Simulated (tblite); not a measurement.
**Run report: C$_{2}$H$_{10}$Si$_{3}$, geometry relaxation**

- system: C$_{2}$H$_{10}$Si$_{3}$, multiplicity 3
- method: GFN2-xTB geometry optimisation, gas phase (tblite 0.8.0)

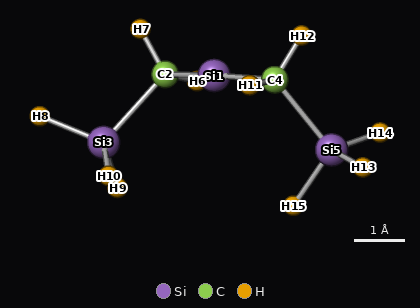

*The starting structure (ball-and-stick view, seen at a tilt; atoms are numbered from 1 in the order of the input).*

Bond lengths as drawn: C–H 1.04 Å, C–Si 1.81 to 1.85 Å and H–Si 1.40 to 1.45 Å.

Input file
```
{"job": {"kind": "relax", "xc": "GFN2-xTB", "basis": "xTB"}, "charge": 0, "multiplicity": 3}
Si    -0.242464    -0.914090     1.030720
C     -1.855817    -0.722829     0.135947
Si    -1.694303    -1.369688    -1.579258
C      1.332682    -0.773209     1.916950
Si     2.362087     0.561283     1.212618
H     -2.114103     0.285026     0.092791
H     -2.598673    -1.252831     0.636635
H     -2.651578    -2.361532    -1.796292
H     -1.893392    -0.320686    -2.506860
H     -0.388269    -1.890632    -1.738168
H      1.840477    -1.681278     1.843134
H      1.165969    -0.599715     2.929264
H      3.716515     0.389918     1.561183
H      1.876801     1.824495     1.680896
H      2.219488     0.530042    -0.225222
```

The first line tells a small driver script what to run in tblite; the rest is the geometry in Å.

Run as:
```bash
OMP_NUM_THREADS=1 python <driver script> task.json out
```

What the program printed
```
step      E/eV     max force
  0    -390.76973    2.753
  1    -391.13675    2.300
  2    -391.56709    1.512
  3    -391.67043    0.986
  4    -391.72687    0.657
  5    -391.78616    0.497
  6    -391.83924    0.642
  7    -391.88973    0.550
  8    -391.92593    0.573
  9    -391.95170    0.555
 10    -391.97566    0.468
 11    -392.00171    0.468
 12    -392.01973    0.338
 13    -392.02949    0.203
 14    -392.03651    0.279
 15    -392.04363    0.331
 16    -392.05224    0.335
 17    -392.06107    0.271
 18    -392.06777    0.207
 19    -392.07283    0.198
 20    -392.07905    0.256
 21    -392.08693    0.244
 22    -392.09484    0.226
 23    -392.10121    0.193
 24    -392.10627    0.206
 25    -392.11162    0.225
 26    -392.11868    0.210
 27    -392.12797    0.278
 28    -392.13963    0.303
 29    -392.15270    0.444
 30    -392.16531    0.400
 31    -392.17496    0.215
 32    -392.18119    0.203
 33    -392.18756    0.324
 34    -392.19815    0.594
 35    -392.21412    0.790
 36    -392.23536    0.645
 37    -392.25884    0.217
 38    -392.26514    0.192
 39    -392.27306    0.219
 40    -392.28188    0.285
 41    -392.29029    0.285
 42    -392.29461    0.295
 43    -392.29828    0.137
 44    -392.30031    0.088
 45    -392.30269    0.120
 46    -392.30419    0.106
 47    -392.30524    0.084
 48    -392.30607    0.080
 49    -392.30719    0.086
 50    -392.30834    0.075
 51    -392.30915    0.062
 52    -392.30959    0.060
 53    -392.31001    0.047
 54    -392.31069    0.075
 55    -392.31165    0.092
 56    -392.31264    0.091
 57    -392.31334    0.072
 58    -392.31391    0.067
 59    -392.31463    0.064
 60    -392.31557    0.088
 61    -392.31650    0.079
 62    -392.31714    0.057
 63    -392.31762    0.054
 64    -392.31824    0.060
 65    -392.31925    0.113
 66    -392.32065    0.140
 67    -392.32203    0.106
 68    -392.32303    0.062
 69    -392.32381    0.065
 70    -392.32486    0.106
 71    -392.32638    0.151
 72    -392.32803    0.140
 73    -392.32940    0.074
 74    -392.33049    0.089
 75    -392.33161    0.095
 76    -392.33329    0.104
 77    -392.33536    0.125
 78    -392.33712    0.110
 79    -392.33815    0.084
 80    -392.33840    0.093
 81    -392.33944    0.093
 82    -392.34016    0.073
 83    -392.34251    0.101
 84    -392.34325    0.103
 85    -392.34461    0.087
 86    -392.34557    0.068
 87    -392.34623    0.053
 88    -392.34665    0.049
 89    -392.34714    0.048
 90    -392.34759    0.042
 91    -392.34798    0.039
 92    -392.34831    0.037
 93    -392.34862    0.030
 94    -392.34886    0.027
 95    -392.34906    0.034
 96    -392.34924    0.032
 97    -392.34943    0.031
 98    -392.34960    0.025
 99    -392.34973    0.026
100    -392.34984    0.030
101    -392.34997    0.035
102    -392.35017    0.046
103    -392.35039    0.039
104    -392.35059    0.028
105    -392.35073    0.028
106    -392.35088    0.035
107    -392.35111    0.055
108    -392.35148    0.064
109    -392.35207    0.067
110    -392.35294    0.067
111    -392.35406    0.087
112    -392.35553    0.116
113    -392.35691    0.104
114    -392.35846    0.088
115    -392.35974    0.098
116    -392.36105    0.156
117    -392.36267    0.165
118    -392.36474    0.097
119    -392.36638    0.071
120    -392.36715    0.070
121    -392.36795    0.053
122    -392.36853    0.080
123    -392.36918    0.084
124    -392.36982    0.063
125    -392.37052    0.060
126    -392.37104    0.054
127    -392.37171    0.059
128    -392.37225    0.060
129    -392.37270    0.058
130    -392.37278    0.082
131    -392.37331    0.045
132    -392.37352    0.032
133    -392.37368    0.024
134    -392.37378    0.020
135    -392.37384    0.018
136    -392.37390    0.014
137    -392.37393    0.015
138    -392.37396    0.011
139    -392.37397    0.008
140    -392.37399    0.008
```

Trajectory as extended XYZ (Å, eV, eV/Å), 7 of the 29 frames kept, from step=0 to step=140
```
15
Properties=species:S:1:pos:R:3:forces:R:3 step=0 energy=-390.76973
Si   -0.2425   -0.9141    1.0307   -1.2990  -2.4250   0.1210
C    -1.8558   -0.7228    0.1359    0.5720   0.6300  -0.3410
Si   -1.6943   -1.3697   -1.5793    0.3270   0.1300  -0.6150
C     1.3327   -0.7732    1.9170    0.6670   0.9140   0.1980
Si    2.3621    0.5613    1.2126    0.4860   1.0540  -0.7720
H    -2.1141    0.2850    0.0928   -0.7560   1.8030   0.0570
H    -2.5987   -1.2528    0.6366   -1.1390  -0.6700   1.0080
H    -2.6516   -2.3615   -1.7963   -1.1190  -1.1770  -0.3120
H    -1.8934   -0.3207   -2.5069   -0.1750   0.8610  -0.8020
H    -0.3883   -1.8906   -1.7382    1.0120  -0.5090  -0.2610
H     1.8405   -1.6813    1.8431    0.6830  -1.4780  -0.2020
H     1.1660   -0.5997    2.9293   -0.2100   0.3070   1.8780
H     3.7165    0.3899    1.5612    1.2030  -0.0750   0.3020
H     1.8768    1.8245    1.6809   -0.2550   0.6530   0.2500
H     2.2195    0.5300   -0.2252    0.0040  -0.0180  -0.5090
15
Properties=species:S:1:pos:R:3:forces:R:3 step=25 energy=-392.11162
Si   -0.4975   -1.3873    1.5055   -0.1750   0.0470  -0.1330
C    -1.7441   -0.7579    0.1766    0.0350   0.0220   0.0950
Si   -1.6358   -1.3625   -1.6311    0.0280   0.0480   0.0400
C     1.2754   -0.8106    1.9599    0.1570  -0.0120  -0.0030
Si    2.2422    0.5912    1.1146    0.0350   0.1170  -0.0640
H    -1.7012    0.3327    0.1768   -0.0230   0.0000   0.0760
H    -2.7258   -1.0402    0.5577   -0.0160   0.1350  -0.0120
H    -2.6641   -2.3761   -1.8575    0.0460  -0.1170   0.0220
H    -1.9319   -0.2454   -2.5276    0.0250   0.0760  -0.0590
H    -0.2955   -1.8674   -1.9184    0.0460  -0.0480  -0.0090
H     1.8937   -1.7017    1.8586    0.1190  -0.0820   0.0850
H     1.2861   -0.5541    3.0212   -0.0610  -0.1270   0.0480
H     3.6468    0.4454    1.5277   -0.0710   0.0240  -0.0370
H     1.7560    1.8937    1.5753   -0.0710  -0.0030  -0.0050
H     2.1712    0.5444   -0.3449   -0.0740  -0.0810  -0.0430
15
Properties=species:S:1:pos:R:3:forces:R:3 step=45 energy=-392.30269
Si   -0.5646   -1.5073    1.6040   -0.0310   0.0040  -0.0370
C    -1.5226   -0.5423    0.2458    0.0150   0.0440   0.0240
Si   -1.4104   -1.2547   -1.5176   -0.0100  -0.0330   0.1150
C     1.2587   -1.0183    1.9941   -0.0100  -0.0010  -0.0140
Si    1.8713    0.4703    0.9824    0.0290  -0.0210   0.0080
H    -1.1202    0.4720    0.2641   -0.0190   0.0020  -0.0320
H    -2.5688   -0.4673    0.5368   -0.0100  -0.0090  -0.0100
H    -2.2986   -2.4142   -1.6048   -0.0090  -0.0240   0.0170
H    -1.8407   -0.2395   -2.4809   -0.0070   0.0210  -0.0650
H    -0.0420   -1.6727   -1.8240    0.0390   0.0350   0.0150
H     1.9005   -1.8784    1.7964    0.0210   0.0440   0.0120
H     1.3509   -0.8040    3.0592    0.0200  -0.0200  -0.0130
H     3.2987    0.7112    1.2266   -0.0660  -0.0360  -0.0080
H     1.1239    1.6799    1.3437   -0.0120  -0.0360   0.0270
H     1.6392    0.1695   -0.4316    0.0500   0.0290  -0.0400
15
Properties=species:S:1:pos:R:3:forces:R:3 step=70 energy=-392.32486
Si   -0.6316   -1.4646    1.5857   -0.0560   0.0250   0.0150
C    -1.5678   -0.4427    0.2630   -0.0250   0.0250  -0.0540
Si   -1.3734   -1.2538   -1.4445    0.0410   0.0070   0.0050
C     1.2215   -1.0712    1.8990    0.0890   0.0570  -0.0030
Si    1.8692    0.4471    0.9508   -0.0630   0.0180   0.0170
H    -1.1640    0.5706    0.2713   -0.0050  -0.0370  -0.0060
H    -2.6189   -0.3701    0.5296   -0.0290   0.0010  -0.0020
H    -2.1119   -2.5142   -1.4321   -0.0550  -0.0430   0.0110
H    -1.8843   -0.3947   -2.5199   -0.0070  -0.0010   0.0000
H     0.0431   -1.5322   -1.6909    0.0290   0.0370  -0.0180
H     1.8300   -1.9428    1.6567    0.0100   0.0030  -0.0320
H     1.3598   -0.8947    2.9658    0.0300  -0.0200   0.0170
H     3.2690    0.6865    1.3027    0.0440  -0.0280  -0.0090
H     1.0905    1.6240    1.3556   -0.0070  -0.0220  -0.0140
H     1.7441    0.2570   -0.4985    0.0060  -0.0220   0.0740
15
Properties=species:S:1:pos:R:3:forces:R:3 step=95 energy=-392.34906
Si   -0.7309   -1.1517    1.7229   -0.0110   0.0200  -0.0110
C    -1.6545   -0.3579    0.2409    0.0000   0.0000  -0.0110
Si   -1.3359   -1.3070   -1.3763    0.0110   0.0200  -0.0040
C     1.1873   -1.0947    1.7968    0.0280  -0.0110  -0.0080
Si    1.9390    0.4655    1.0102   -0.0330   0.0020   0.0040
H    -1.3402    0.6824    0.1447    0.0170  -0.0170   0.0020
H    -2.7190   -0.3448    0.4644   -0.0180  -0.0060  -0.0090
H    -1.8553   -2.6672   -1.2250    0.0060  -0.0020   0.0130
H    -1.9963   -0.6606   -2.5176    0.0020   0.0010   0.0150
H     0.1070   -1.3331   -1.6357   -0.0090  -0.0170   0.0110
H     1.5969   -1.9811    1.3094    0.0060   0.0130  -0.0090
H     1.4898   -1.1564    2.8417   -0.0230  -0.0030   0.0020
H     3.3261    0.6309    1.4483    0.0210  -0.0020  -0.0080
H     1.1610    1.6391    1.4180    0.0100  -0.0020   0.0170
H     1.9005    0.3408   -0.4482   -0.0070   0.0050  -0.0050
15
Properties=species:S:1:pos:R:3:forces:R:3 step=115 energy=-392.35974
Si   -0.7712   -1.0158    1.7525   -0.0070   0.0250  -0.0480
C    -1.6565   -0.3150    0.2050   -0.0310   0.0020  -0.0660
Si   -1.2859   -1.3764   -1.3290    0.0010   0.0010   0.0250
C     1.1430   -1.0941    1.7273    0.0770   0.0110   0.0220
Si    1.9314    0.5042    1.0633    0.0020   0.0620  -0.0330
H    -1.3487    0.7186    0.0305    0.0100  -0.0550   0.0750
H    -2.7289   -0.2988    0.3918    0.0130   0.0130   0.0000
H    -1.7879   -2.7293   -1.0734    0.0080   0.0260  -0.0290
H    -1.9382   -0.7987   -2.5085   -0.0050  -0.0290  -0.0330
H     0.1608   -1.4107   -1.5729   -0.0330  -0.0070   0.0250
H     1.4815   -1.9393    1.1254   -0.0600  -0.0050  -0.0140
H     1.4866   -1.2883    2.7411    0.0170   0.0190   0.0420
H     3.3767    0.5062    1.3205   -0.0460   0.0090  -0.0130
H     1.3077    1.6687    1.7074    0.0490  -0.0840  -0.0120
H     1.7050    0.5730   -0.3865    0.0050   0.0120   0.0590
15
Properties=species:S:1:pos:R:3:forces:R:3 step=140 energy=-392.37399
Si   -0.7816   -0.9035    1.7328   -0.0050   0.0030  -0.0010
C    -1.6667   -0.3064    0.1395    0.0000  -0.0030  -0.0060
Si   -1.2768   -1.4593   -1.3209   -0.0030  -0.0030   0.0070
C     1.1296   -1.0639    1.6952    0.0010   0.0020  -0.0030
Si    1.9436    0.5588    1.1307    0.0060  -0.0040   0.0000
H    -1.3531    0.7143   -0.0831    0.0000  -0.0040   0.0030
H    -2.7396   -0.2753    0.3184    0.0050   0.0010   0.0020
H    -1.8577   -2.7714   -1.0318    0.0040  -0.0020  -0.0010
H    -1.8270   -0.9356   -2.5756   -0.0010   0.0020  -0.0020
H     0.1781   -1.5738   -1.4673   -0.0010   0.0050  -0.0020
H     1.4091   -1.8801    1.0275   -0.0020   0.0030   0.0010
H     1.4809   -1.3365    2.6885   -0.0030   0.0040  -0.0030
H     3.4004    0.4158    1.0406    0.0000  -0.0010  -0.0010
H     1.6046    1.6054    2.0963   -0.0010   0.0000   0.0010
H     1.4315    0.9158   -0.1965   -0.0020  -0.0030   0.0040
```

Key numbers

```csv
quantity,value
outcome,converged
total energy,−392.3740 eV
hardware,"1 CPU thread, shared host"
wall time,1.9 s
peak memory,0.18 GiB
```

Hardware: one thread of Arm Neoverse V2. The machine was shared with other jobs.
